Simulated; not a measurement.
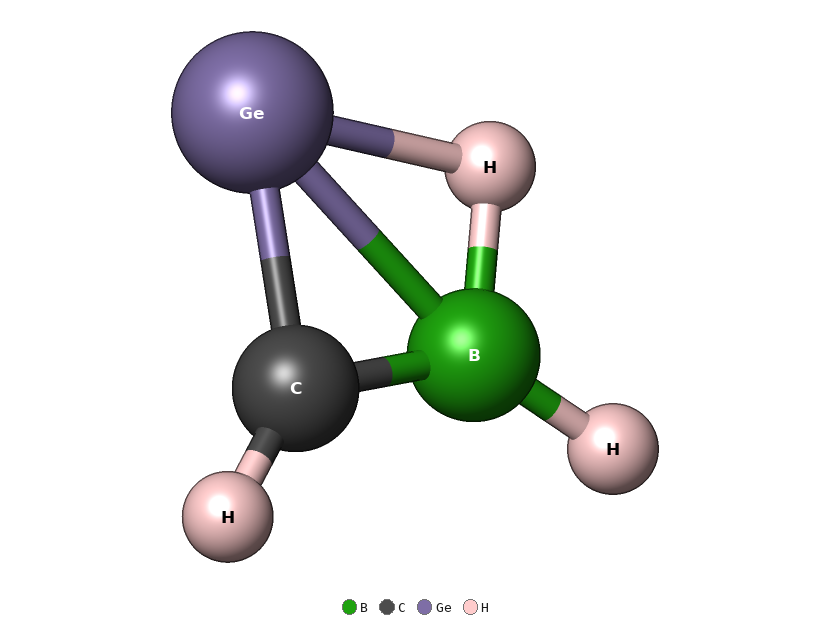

A ball-and-stick model of a molecule.

What does the picture show?

The molecule is CH3BGe. The point group is Cs. All atoms lie on one plane.

More results for the same structure follow; atom numbers are the same in all pictures, views and colours differ. Computed geometry: PBE0-D4/def2-TZVP optimisation. No frequency run is at hand to confirm it as a minimum.

## Shape

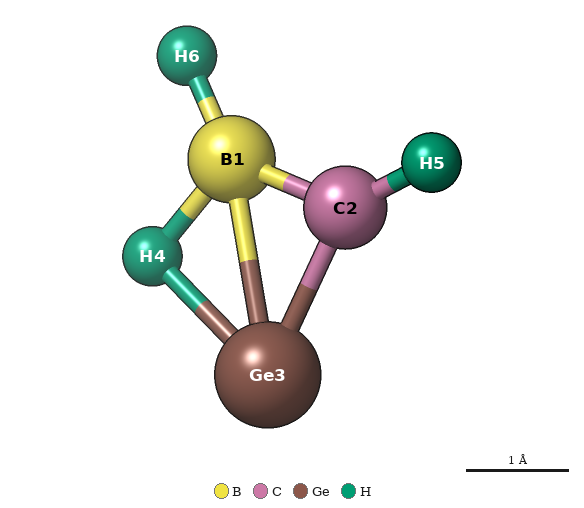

No frequency run is at hand to confirm it as a minimum.

Which atoms are bonded, and how long are the bonds?

```json
{"bond": "B1–C2", "length (Å)": "1.452"}
{"bond": "B1–Ge3", "length (Å)": "2.225"}
{"bond": "B1–H4", "length (Å)": "1.293"}
{"bond": "B1–H6", "length (Å)": "1.192"}
{"bond": "C2–Ge3", "length (Å)": "1.844"}
{"bond": "C2–H5", "length (Å)": "1.077"}
{"bond": "Ge3–H4", "length (Å)": "1.861"}
```

## Electronic properties

No frequency run is at hand to confirm it as a minimum. Level of theory: RKS PBE0-D4/def2-TZVPP.

> What is the HOMO energy (Kohn–Sham orbital)?

−7.24 eV.

> What is the HOMO–LUMO gap?

5.52 eV.

## Dipole moment

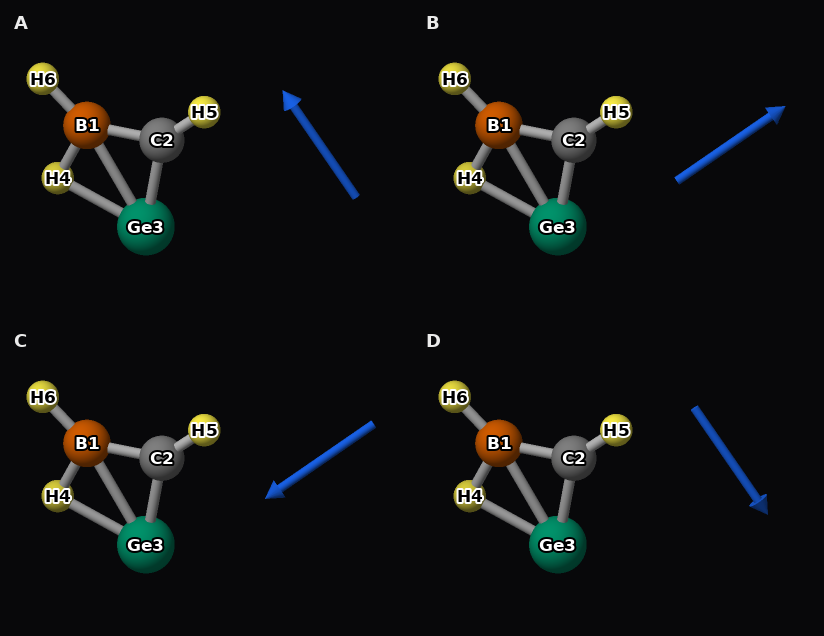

The same molecule four times, each with an arrow. No frequency run is at hand to confirm it as a minimum. Method: RKS PBE0-D4/def2-TZVP.

> Which arrow points along the dipole moment, from the negative to the positive end?

D. The dipole moment is 1.03 D; it points from the side of H6 to the side of Ge3 (the outermost atoms at the two ends).

## Charges

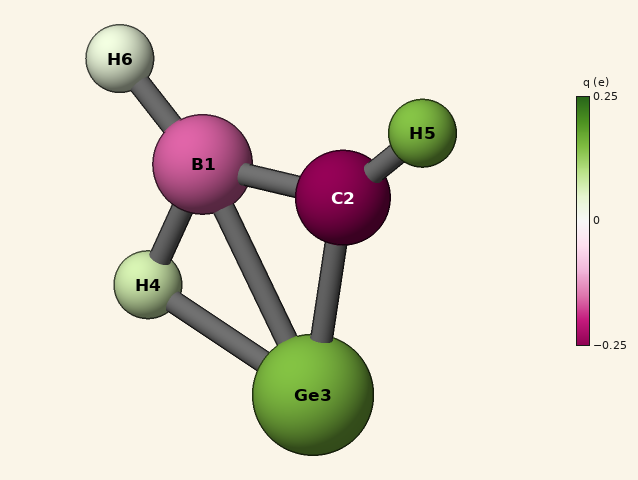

Atoms are coloured by their Mulliken charges. No frequency run is at hand to confirm it as a minimum. Properties computed with RKS PBE0-D4/def2-TZVP.

> Which atom carries the highest charge (most positive or least negative)?

Ge3, H5 (0.15 e).

> And the lowest?

C2 (−0.25 e).

List the Mulliken charges.

```tsv
atom	value (e)
B1	−0.16
C2	−0.25
Ge3	0.15
H4	0.07
H5	0.15
H6	0.04
```

Mulliken values depend strongly on the basis set and can even reverse the polarity of a bond.

Wall time of the runs with 6 atoms in the input: PBE0-D4/def2-TZVPP, 2 s; PBE0-D4/def2-TZVP, 18 s. They ran on 2 threads of Arm Neoverse V1. Launch command: `dft run in.yaml --threads 2 --pin off --events-out ev --progress --plain --max-ram 4352MiB`. Each time covers all that its run computed. The hosts were shared, and the program was a development build.
